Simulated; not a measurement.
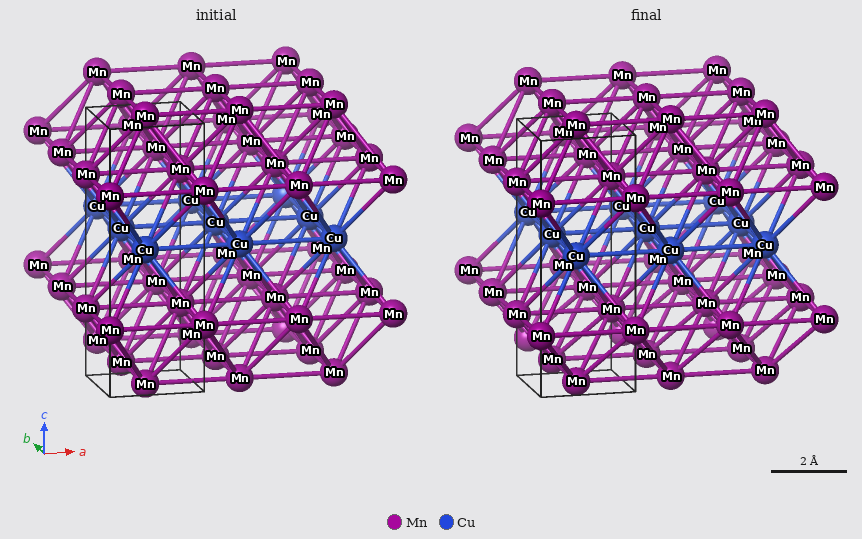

The structure of solid Mn3Cu (a generated structure, set up in P4/mmm) (coarse preliminary run) before (left) and after (right) a relaxation, at one scale.

Style: ball-and-stick. Shown: the cell of the calculation, repeated 3 × 3 × 1 with one cell outlined, slightly off an axis.

Level of theory: DFT PBE, scalar-relativistic, plane waves, PAW.

Input
```yaml
crystal:
  lattice:
    - [2.63113999, 0.0, 0.0]
    - [0.0, 2.63113999, 0.0]
    - [0.0, 0.0, 7.44198772]
  atoms:
    - { symbol: Mn, position: [0.0, 0.0, 0.75], spin: -4.0 }
    - { symbol: Mn, position: [0.5, 0.5, 0.0], spin: -4.0 }
    - { symbol: Mn, position: [0.0, 0.0, 0.25], spin: 4.0 }
    - { symbol: Cu, position: [0.5, 0.5, 0.5] }
basis:
  ecutwfc: 420
kpoints:
  mp_grid: { grid: [6, 6, 4] }
hamiltonian:
  xc: pbe
scf:
  occupations: { method: gaussian, width: 0.1 }
  lower_state_search: "off"
output:
  forces: true
  stress: true
  eigenvalues: true
  populations: true
magnetization:
  spin_polarized: true
relax:
  adjacent_minimum: "off"
  f_tol: 0.04
  max_steps: 70
  cell: { stress_tol: 0.4 }
```

Run as
```bash
dft run input.yaml --threads 1 --pin off --max-ram 2560MiB --backend cpu --events-out ev --progress --plain --runs-dir out
```

Question: What changed between the two?

Answer: Mn3 moves most relative to the cell: 0.080 Å along −c. By element the largest moves are Mn 0.080 Å, Cu 0.018 Å. The volume changes by −4.2 %, with a = b 2.631 → 2.633 Å (+0.1 %), c 7.442 → 7.123 Å (−4.3 %). Near-neighbour distances that change, for instance: Mn2–Mn3 2.631 → 2.481 Å, Mn1–Mn2 2.631 → 2.593 Å, Mn1–Cu4 2.631 → 2.615 Å, Mn3–Cu4 2.631 → 2.620 Å. The space group (tolerance 0.01 Å) goes from P4/mmm (No. 123) to P4mm (No. 99). After 4 accepted moves (5 points after the start) the energy has fallen by 64.9 meV per cell of the calculation. The largest force component goes from 0.42 to 0.014 eV/Å. Pressure: −3.00 GPa at the start and 0.03 GPa at the end. The SCF was repeated once at an unchanged geometry on a basis and grid sized afresh for the cell, which shifted the energy by 1.0 meV per cell of the calculation at most. The run took 110 s on 1 thread of Intel(R) Xeon(R) Processor @ 2.70GHz, with other jobs on the host, peak memory 0.43 GiB.

Limits of the set-up: the k-point mesh is coarse for a cell with partly filled bands.
